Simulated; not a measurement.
# Breaking a chain at one bond: linear Sc chain

Runs of a linear Sc chain, by PBE; each point is a run of its own. The vertical scale is logarithmic.

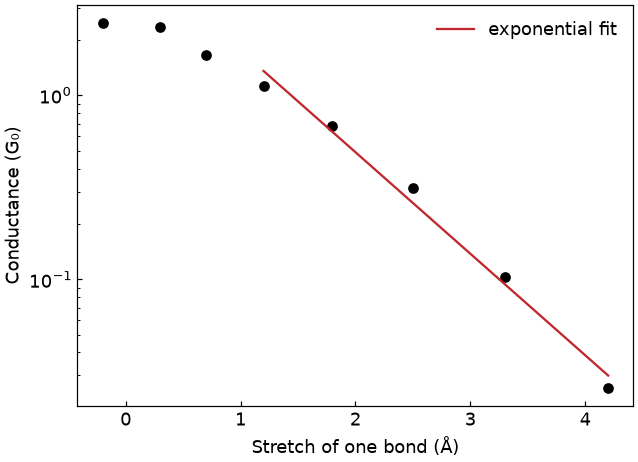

With the bond near its usual length the chain conducts 2.48 G₀; stretched by 4.2 Å it has 0.026 G₀ left. Beyond 0.9 Å of stretch the conductance falls by a factor e for every 0.79 Å, which is a decay of β = 1.27 per Å. Single conductances are uncertain: the largest of the program's own error estimates, for steps of the potential in the leads, reaches 9 %, and others add to it.

Unless a measurement is named, the values are calculated.

Measured cost of this study's runs, whether or not they are used above (SCF, transmission and DOS, PBE, spin-polarised, Sc, 12 atoms, k-mesh 1×1×4, cutoff 420 eV): 8 runs, 1.9 to 3.8 min each, on 4 threads of Arm Neoverse V1, shared host.
